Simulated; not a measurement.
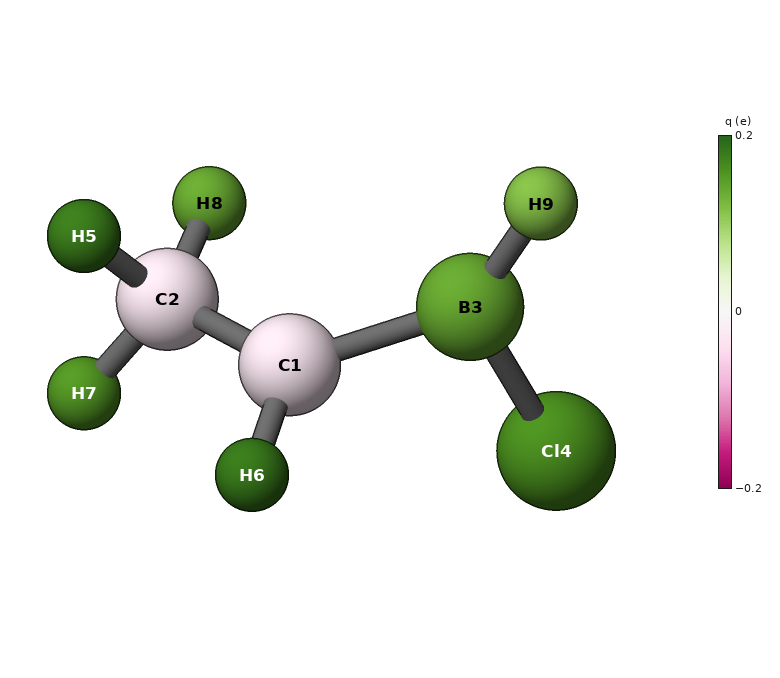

Atoms are coloured by their Mulliken charges. The species has charge +1 and is a spin singlet. The geometry was computed by an optimisation with PBE-D4/def2-SVP. No frequency run is at hand to confirm it as a minimum. Properties computed with RKS PBE-D4/def2-SVP.

**Which atom carries the highest charge (most positive or least negative)?**

H5, H6 (0.18 e).

**And the lowest?**

C1, C2 (−0.03 e).

Give the Mulliken charges atom by atom.

```csv
atom,value (e)
C1,−0.03
C2,−0.03
B3,0.14
Cl4,0.16
H5,0.18
H6,0.18
H7,0.15
H8,0.14
H9,0.11
```

Mulliken values depend strongly on the basis set and can even reverse the polarity of a bond.

Run time: the run behind this (9 atoms in its input) took 28 s on 2 threads of AMD EPYC 7B13. The host was shared, so the time is rough. The program was a development build.
